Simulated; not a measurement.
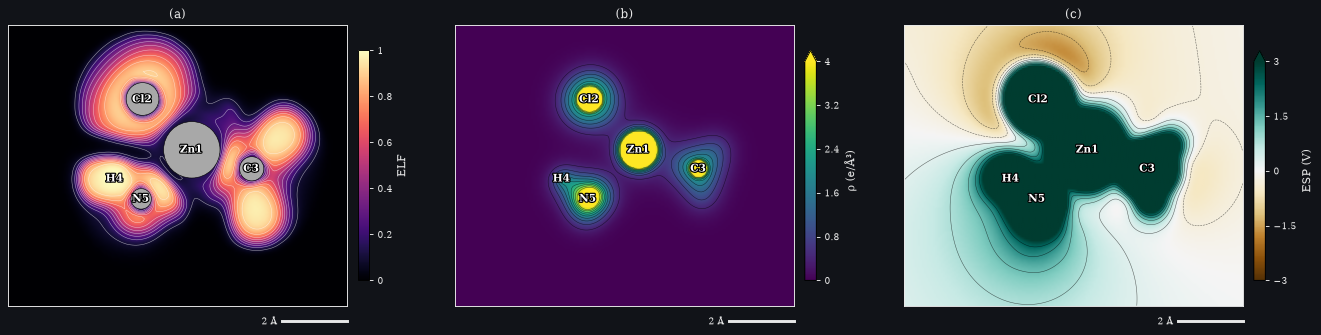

*CH$_{6}$ClNZn. (a) electron localisation function; (b) electron density; (c) electrostatic potential on the plane of atoms Cl2, Zn1 and N5. Grey discs cover the atomic cores in the ELF map.*

All numbers below come from an electronic-structure code, UKS PBE-D4/def2-SVP.

```yaml
atoms:
  - { symbol: Zn, position_ang: [0.2221, -0.6835, -0.3156] }
  - { symbol: Cl, position_ang: [-0.4617, -1.8897, -2.0269] }
  - { symbol: C, position_ang: [1.4235, -0.3635, 1.1949] }
  - { symbol: H, position_ang: [-1.7546, 0.3565, -1.5738] }
  - { symbol: N, position_ang: [-1.3369, 0.8026, -0.7404] }
  - { symbol: H, position_ang: [1.7713, -1.3165, 1.6437] }
  - { symbol: H, position_ang: [0.9312, 0.2294, 1.9942] }
  - { symbol: H, position_ang: [2.3267, 0.1971, 0.8734] }
  - { symbol: H, position_ang: [-2.0837, 0.9171, -0.0415] }
  - { symbol: H, position_ang: [-1.0379, 1.7504, -1.0082] }
```

> Interpret the plot.

Atoms in the plane: Zn, Cl, C, H and N.
C–Zn (1.96 Å): the density is about 0.72 e/Å³ at the midpoint; the ELF peaks at about 0.90 in the valence shell of C, 0.7 Å from its nucleus, and is about 0.40 at the midpoint.
Zn–N (2.20 Å): ρ is about 0.39 e/Å³ halfway; the ELF peaks at about 0.95 in the valence shell of N, 0.7 Å from its nucleus, and is about 0.20 at the midpoint.
Zn–Cl (2.20 Å): ρ at the midpoint is about 0.57 e/Å³; the ELF peaks at about 0.80 in the valence shell of Cl, 0.8 Å from its nucleus, and is about 0.45 at the midpoint.
N–H (1.03 Å): ρ at the midpoint is about 2.8 e/Å³; the ELF climbs to about 1 towards the hydrogen, as it does in any bond to H (an ordinary covalent bond to hydrogen).
The ELF also peaks beside Cl2, away from the bonds: lone-pair regions.
Outside the dense part of the molecule the potential is most negative (−1.7 V) near Cl2.

The PBE-D4/def2-SVP relaxation behind this (10 atoms in its input) took 28 s (wall time) on 4 threads of Arm Neoverse N1, with a peak memory of 0.2 GiB. The command was `dft run input.yaml --threads 4 --pin off --max-ram 5120MiB --backend cpu --events-out ev --progress --plain --runs-dir out`. The host was shared with other jobs. The program was a development build.
